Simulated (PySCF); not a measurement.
# One shape, several levels: C2H6AlN (SMILES CC#[N+][AlH3-])

Wanted: a comparison of 6 runs (HF/STO-3G, HF/def2-SVP, B3LYP/6-31G*, PBE/aug-cc-pVDZ, TPSS/aug-cc-pVDZ) of C2H6AlN. Input form: a Python script.

The results are computed with PySCF 2.14.0.

### Step 1. Starting point

C2H6AlN: 10 atoms, total charge 0, spin state singlet. As SMILES, `CC#[N+][AlH3-]`. Geometry: relaxed at PBE0-D4/def2-TZVP.

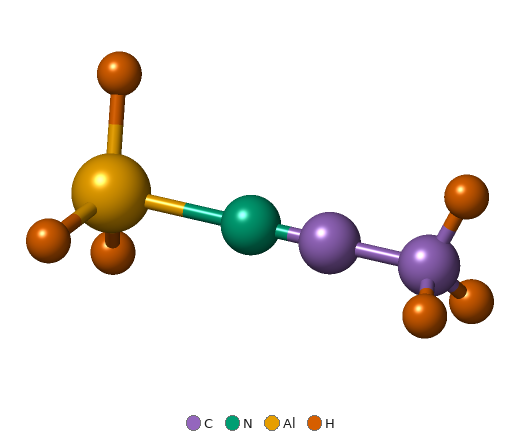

Viewed from a chosen angle; carbon purple, nitrogen teal, aluminium amber, hydrogen orange.

### Step 2. Energy and forces at HF/STO-3G (run 1)

Contents of job.py:

```python
# CC#[N+][AlH3-]
from pyscf import gto

mol = gto.M(
    atom='''
C   -0.999500   1.544300  -1.216600
C   -0.344500   0.533500  -0.424400
N    0.175300  -0.267700   0.204000
Al   1.099600  -1.682300   1.317900
H   -1.498900   2.258500  -0.560000
H   -1.738400   1.077100  -1.869700
H   -0.261100   2.069000  -1.825000
H    0.538100  -2.991100   0.588600
H    0.491000  -1.317100   2.752000
H    2.621300  -1.275300   1.036200
''',
    verbose=4,
    basis='sto-3g',
    spin=0,
    max_memory=1860,
)

mf = mol.RHF()
mf.conv_tol = 1e-10
mf.kernel()
if not mf.converged:
    mf = mf.newton().run(mf.mo_coeff, mf.mo_occ)

e_final = mf.e_tot
print(f'total energy: {e_final:.8f} hartree')
grad = mf.nuc_grad_method().kernel()
mf.analyze()
```

Command:

```
$ OMP_NUM_THREADS=1 python job.py
```

The log of the run:

```text
PySCF version 2.14.0

[... 76 lines left out ...]
Total Energy =                        -371.018927722171270
[... 4 lines left out ...]
DFT Exchange-Correlation Energy =      -37.396486076672147
[... 6 lines left out ...]
MO #5   energy= -4.64958036079288  occ= 2
[... 4 lines left out ...]
MO #10  energy= -1.04593384478163  occ= 2
[... 4 lines left out ...]
MO #15  energy= -0.494733561816485 occ= 2
[... 4 lines left out ...]
MO #20  energy= 0.274168042841678  occ= 0
[... 4 lines left out ...]
MO #25  energy= 0.644799533622956  occ= 0
[... 4 lines left out ...]
MO #30  energy= 1.30630412252867   occ= 0
[... 43 lines left out ...]
Dipole moment(X, Y, Z, Debye): -3.33842,  5.12708, -4.02920
```

Wall time 4.2 s (1 thread of Intel Xeon at 2.50GHz (Skylake/Cascade Lake), shared host); peak memory 0.12 GiB.

### Step 3. Energy and forces at HF/def2-SVP (run 2)

Contents of job.py:

```python
from pyscf import gto, scf

system = gto.Mole()
system.atom = '''
C     -1.888781     2.918304    -2.299041
C     -0.651011     1.008169    -0.802000
N      0.331269    -0.505880     0.385504
Al     2.077943    -3.179086     2.490470
H     -2.832510     4.267946    -1.058247
H     -3.285100     2.035424    -3.533221
H     -0.493407     3.909843    -3.448750
H      1.016862    -5.652360     1.112293
H      0.927856    -2.488958     5.200526
H      4.953539    -2.409968     1.958134
'''
system.max_memory = 1860
system.verbose = 4
system.basis = 'def2-svp'
system.charge = 0
system.unit = 'bohr'
system.spin = 0
system.build()

hf = scf.RHF(system)
hf.conv_tol = 1e-10
hf.kernel()
if not hf.converged:
    hf = hf.newton().run(hf.mo_coeff, hf.mo_occ)

energy = hf.e_tot
print('E = %.10f Eh' % energy)
grad = hf.nuc_grad_method().kernel()
hf.analyze()
```

Command:

```
$ OMP_NUM_THREADS=1 python job.py
```

The log of the run:

```text
PySCF version 2.14.0

[... 64 lines left out ...]
converged SCF energy = -375.412295876265
[... 26 lines left out ...]
MO #6   energy= -3.14668504959328  occ= 2
[... 11 lines left out ...]
MO #18  energy= -0.373747023475757 occ= 2
[... 11 lines left out ...]
MO #30  energy= 0.322507161431236  occ= 0
[... 11 lines left out ...]
MO #42  energy= 0.746415040457411  occ= 0
[... 11 lines left out ...]
MO #54  energy= 1.18484830403299   occ= 0
[... 11 lines left out ...]
MO #66  energy= 1.89649084832765   occ= 0
[... 11 lines left out ...]
MO #78  energy= 2.47401106847285   occ= 0
[... 11 lines left out ...]
MO #90  energy= 3.86098031489755   occ= 0
[... 103 lines left out ...]
Dipole moment(X, Y, Z, Debye): -4.08065,  6.26887, -4.92570
```

It took 16 s on 1 thread of Intel Xeon at 2.50GHz (Skylake/Cascade Lake), shared host; peak memory 0.18 GiB.

Runs 3 to 5 aren't shown in full; the table further down has their settings and results.

### Step 4. Energy and forces at TPSS/aug-cc-pVDZ (run 6)

Contents of calc.py:

```python
from pyscf import gto, dft

mol = gto.M(
    atom='''
C     -0.999500     1.544300    -1.216600
C     -0.344500     0.533500    -0.424400
N      0.175300    -0.267700     0.204000
Al     1.099600    -1.682300     1.317900
H     -1.498900     2.258500    -0.560000
H     -1.738400     1.077100    -1.869700
H     -0.261100     2.069000    -1.825000
H      0.538100    -2.991100     0.588600
H      0.491000    -1.317100     2.752000
H      2.621300    -1.275300     1.036200
''',
    verbose=4,
    charge=0,
    basis='aug-cc-pvdz',
    max_memory=1860,
)

mf = dft.RKS(mol, xc='tpss')
mf.conv_tol = 1e-10
mf.grids.level = 5
mf.kernel()
if not mf.converged:
    mf = mf.newton().run(mf.mo_coeff, mf.mo_occ)

e_tot = mf.e_tot
print('E = %.10f Eh' % e_tot)
grad = mf.nuc_grad_method().kernel()
dip = mf.dip_moment()
pop, q = mf.mulliken_pop()
```

Command:

```
$ OMP_NUM_THREADS=1 python calc.py
```

The log of the run:

```text
PySCF version 2.14.0

[... 79 lines left out ...]
converged SCF energy = -377.046092469328
[... 13 lines left out ...]
Dipole moment(X, Y, Z, Debye): -3.70039,  5.68612, -4.46719
[... 161 lines left out ...]
charge of    9H =     -0.07005
```

It took 3.8 min on 1 thread of Intel Xeon at 2.50GHz (Skylake/Cascade Lake), shared host; peak memory 1.8 GiB.

### Step 5. All runs side by side

| run | level | integration grid | Cartesian functions | energy (Eh) | dipole moment (D) | HOMO energy (eV) | LUMO energy (eV) | wall time |
| --- | --- | --- | --- | --- | --- | --- | --- | --- |
| 1 | HF/STO-3G | – | no | -371.018928 | 7.33 | -7.55 | 7.46 | 4.2 s |
| 2 | HF/def2-SVP | – | no | -375.412296 | 8.96 | -10.17 | 3.34 | 16 s |
| 3 | B3LYP/6-31G* (spherical functions) | 5 | no | -376.988799 | 8.29 | -6.90 | -0.80 | 53 s |
| 4 | B3LYP/6-31G* (Cartesian functions) | 5 | yes | -376.992988 | 8.29 | -6.90 | -0.80 | 56 s |
| 5 | PBE/aug-cc-pVDZ | 5 | no | -376.668865 | 8.01 | -5.97 | -1.83 | 2.6 min |
| 6 | TPSS/aug-cc-pVDZ | 5 | no | -377.046092 | 8.12 | -6.19 | -1.69 | 3.8 min |

### Step 6. Outcome

| quantity | value |
| --- | --- |
| run 6: total energy | -377.04609 Eh |
| run 6: dipole moment | 8.12 D |
| run 6: HOMO energy | -6.19 eV |
| run 6: LUMO energy | -1.69 eV |
| run 6: HOMO–LUMO gap | 4.50 eV |
| run 6: largest force on an atom | 2.211 eV/Å |

The dipole moment (its size) runs from 7.33 D (HF/STO-3G) to 8.96 D (HF/def2-SVP). The HOMO–LUMO gap runs from 4.14 eV (PBE/aug-cc-pVDZ) to 15.01 eV (HF/STO-3G). The two ends differ in method and basis. Totals of different functionals can't be ranked against each other. In run 1 the basis is minimal, so the values are rough. All runs together took 8.6 min, the longest 3.8 min.
